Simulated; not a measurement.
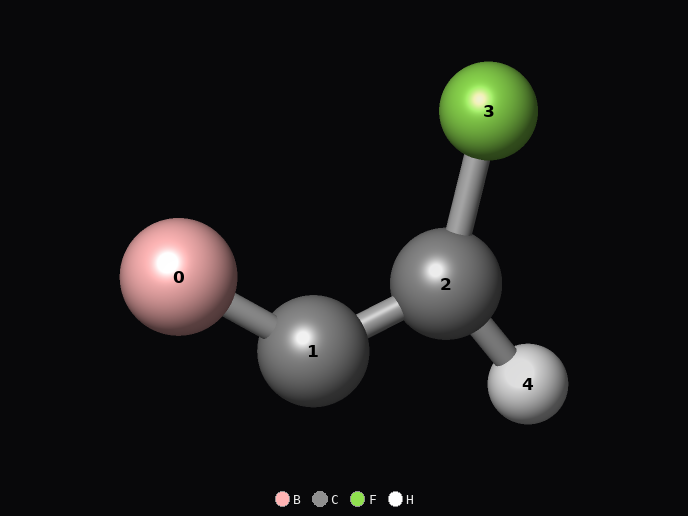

The structure as it stands in the input. Atoms are numbered from 0, in the order of the input.

Input file:

```yaml
crystal:
  periodic: [false, false, false]
  atoms:
    - {symbol: B, position_ang: [-1.351487, -0.419147, 0.880412]}
    - {symbol: C, position_ang: [-0.176483, -0.035633, 0.756979]}
    - {symbol: C, position_ang: [0.356703, 0.110953, -0.221439]}
    - {symbol: F, position_ang: [-0.143879, -0.090642, -1.455444]}
    - {symbol: H, position_ang: [1.315146, 0.434470, 0.039492]}
basis:
  gaussian: {orbitals: def2-SVP}
total_charge: 1
hamiltonian: {xc: pbe, dispersion: d4}
relax: {f_tol: 0.03, max_steps: 250}
```

It was started with:

```sh
dft run in.yaml --threads 2 --pin off --events-out ev --progress --plain --max-ram 4352MiB
```

What the program printed (its end):

```
mean field -5457.34797063 eV, -200.5538387975 hartree, gradient 1.7e-5 eV, S^2 0.000000; 3 other end points of the search recorded, 0 dependent functions left out
the calculation of the forces begins
reference -5457.34799733 eV, -200.5538397786 hartree; 13, 13 occupied and 48, 48 virtual orbitals, 676 factors
Total energy: -5457.41305068 eV, -200.5562304452 hartree
Atom 0 at    -1.652948    -0.510174     1.162543 Å, force    -0.011235    -0.003295     0.004782 eV/Å
Atom 1 at    -0.314372    -0.079047     0.820285 Å, force     0.002373     0.000130    -0.002731 eV/Å
Atom 2 at     0.424496     0.130926    -0.301044 Å, force    -0.001282    -0.000339    -0.012453 eV/Å
Atom 3 at     0.063197    -0.024462    -1.526232 Å, force     0.008419     0.003137     0.018996 eV/Å
Atom 4 at     1.479626     0.482759    -0.155553 Å, force     0.001726     0.000367    -0.008593 eV/Å
Dipole moment:    -0.292176    -0.071600     0.836059 e Å
```

The calculation behind this (5 atoms in its input) took 3.2 s (wall time) on 2 threads of Intel Xeon 6975P-C. The host was shared, so the time is rough. The program was a development build.
